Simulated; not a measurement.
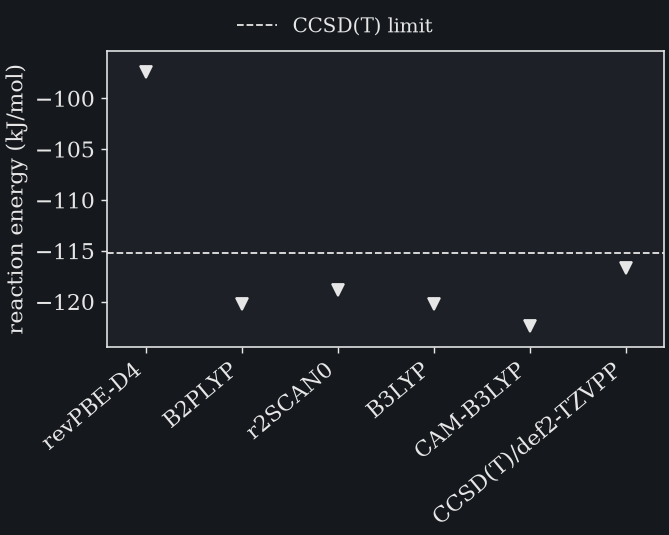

Electronic reaction energy of CH₆FNSSi (NC(F)([SiH3])S) + SiH₄SO (O[SiH2]S) → Si₂H₆SO ([SiH3]O[SiH2]S) + CH₄FNS (NC(F)S) (SMILES in brackets) at several levels (functionals in def2-TZVPP unless a basis is named), isolated molecules at PBE0-D4 triple-zeta geometries, minima by their frequencies, no zero-point or thermal terms. The line is frozen-core CCSD(T) at the basis limit (MP2 extrapolated from triple and quadruple zeta, plus CCSD(T) less MP2 in a smaller set). B2PLYP holds a correlation term that converges slowly with the basis, so part of the distance to the limit is basis error. No dispersion term is added to B2PLYP, r2SCAN0, B3LYP and CAM-B3LYP. The distance of CCSD(T)/def2-TZVPP to the limit includes basis error.

Question: What range do the values span, the line included?

Answer: From −122.4 kJ/mol (CAM-B3LYP) to −97.4 kJ/mol (revPBE-D4).

Question: Give the values.

Answer:
| level | kJ/mol | less CCSD(T) limit |
| --- | --- | --- |
| revPBE-D4 | −97.4 | 17.8 |
| B2PLYP | −120.2 | −5.1 |
| r2SCAN0 | −118.9 | −3.7 |
| B3LYP | −120.3 | −5.1 |
| CAM-B3LYP | −122.4 | −7.2 |
| CCSD(T)/def2-TZVPP | −116.6 | −1.5 |
| CCSD(T) limit | −115.2 | 0.0 |

Known limits of this run: one conformer of each flexible molecule.
